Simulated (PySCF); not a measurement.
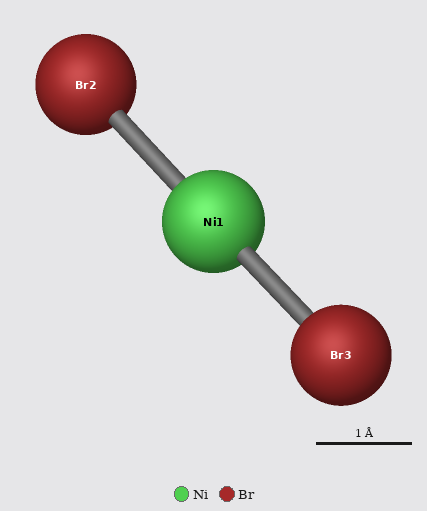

Fig. 1: The input geometry (ball-and-stick view, seen at an oblique angle; atoms are numbered from 1 in the order of the input). Sticks mark near contacts. Bond lengths as drawn: Br–Ni 2.21 Å.

## NiBr2: EPR calculation

The run: EPR calculation of NiBr2, multiplicity 3. Method and program: UKS PBE0, def2-TZVP-core on Br Ni, non-relativistic, mean-field spin-orbit, GIAO (PySCF 2.14.0).

The run did not end well. It belongs to a series of runs on one base structure; here: ligand (both): Cl to Br.

**The input**
```
{"job": {"kind": "epr"}, "charge": 0, "multiplicity": 3}
Ni    -0.021827    -0.021657    -0.005100
Br     0.059256    -0.210556     2.194445
Br    -0.053839     0.135002    -2.209225
```

The first line tells a small driver script what to run in PySCF; the rest is the geometry in Å.

Machine: 1 CPU thread, shared host.

Command:
```bash
OMP_NUM_THREADS=1 python <driver script> task.json out
```

**What the program printed**
```
starts in def2-SVP, energy above the lowest (Eh): 0.00000 0.00000 0.00004 0.01154
UKS, coarse grid
  cycle   1  E = -6625.85960313  |g| = 3.24e+01
  cycle   2  E = -6579.09745291  |g| = 2.20e+01
  cycle   3  E = -6609.85334199  |g| = 1.43e+01
  cycle   4  E = -6624.82476519  |g| = 8.54e+00
  cycle   5  E = -6623.71858564  |g| = 1.14e+01
  cycle   6  E = -6637.68051087  |g| = 8.45e+00
  cycle   7  E = -6646.35239946  |g| = 6.44e+00
  cycle   8  E = -6648.09231386  |g| = 5.04e+00
  cycle   9  E = -6654.68286103  |g| = 1.84e+00
  cycle  10  E = -6655.74275726  |g| = 5.90e-01
[... 200 cycles left out ...]
  cycle 111  E = -6655.93293661  |g| = 3.49e-05
  cycle 112  E = -6655.93293662  |g| = 3.15e-05
  cycle 113  E = -6655.93293662  |g| = 3.27e-05
  cycle 114  E = -6655.93293663  |g| = 3.15e-05
  cycle 115  E = -6655.93293663  |g| = 3.08e-05
  cycle 116  E = -6655.93293665  |g| = 4.22e-05
  cycle 117  E = -6655.93293666  |g| = 3.42e-05
  cycle 118  E = -6655.93293666  |g| = 3.23e-05
  cycle 119  E = -6655.93293669  |g| = 9.20e-05
  cycle 120  E = -6655.93293671  |g| = 4.66e-05
E = -6655.93293671 Eh   <S^2> = 2.0082 (exact 2.0000)
```

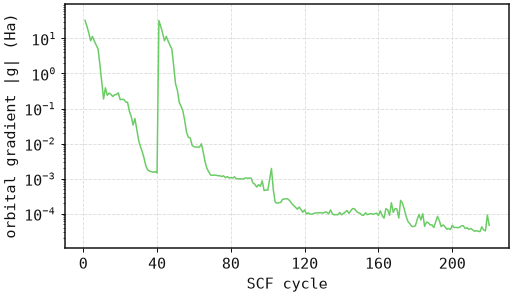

Fig. 2: Convergence of the self-consistent field: orbital gradient |g| against the SCF cycle. All cycles printed in the log are drawn one after another.

**Outcome**

| quantity | value |
| --- | --- |
| outcome | not converged |
| total energy | −6655.932937 hartree |
| ⟨S²⟩ | 2.008 |
| wall time | 10 min |
| peak memory | 0.71 GiB |

**Diagnosis**

The run did not converge. At least one of its steps failed, so the values that rest on that step are not results.

Hardware used: one thread of Arm Neoverse V1. The machine was shared with other jobs.
